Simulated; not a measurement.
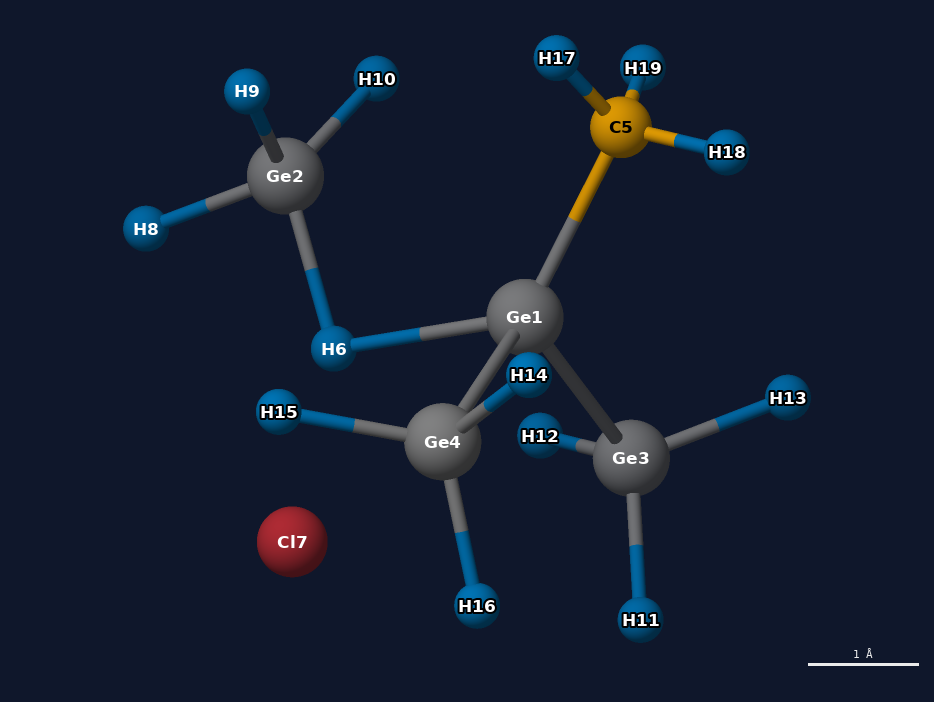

Figure made from data computed with an electronic-structure code.

Geometry: start.

> How are the neighbours of atom 4 arranged?

Ge4 has 4 neighbours (Ge1 at 2.43, H14 at 1.55, H15 at 1.53, H16 at 1.53 Å); the arrangement is tetrahedral.

> How are the neighbours of atom 3 arranged?

Ge3 has 4 neighbours (Ge1 at 2.43, H11 at 1.53, H12 at 1.53, H13 at 1.55 Å); the arrangement is tetrahedral.

> Describe the coordination of atom 5.

C5 has 4 neighbours (Ge1 at 1.97, H17 at 1.10, H18 at 1.10, H19 at 1.10 Å); the arrangement is tetrahedral.

> What is the dihedral angle Ge4–Ge1–H6–Ge2?

119° in size, that is anticlinal.

Cost: the PBE0-D4/def2-SVP run behind this (19 atoms in its input) took 2.9 min of wall time on one NVIDIA H100 GPU, with 5 threads of AMD EPYC 7R13. The host and GPU were shared with other jobs. The program was a development build.
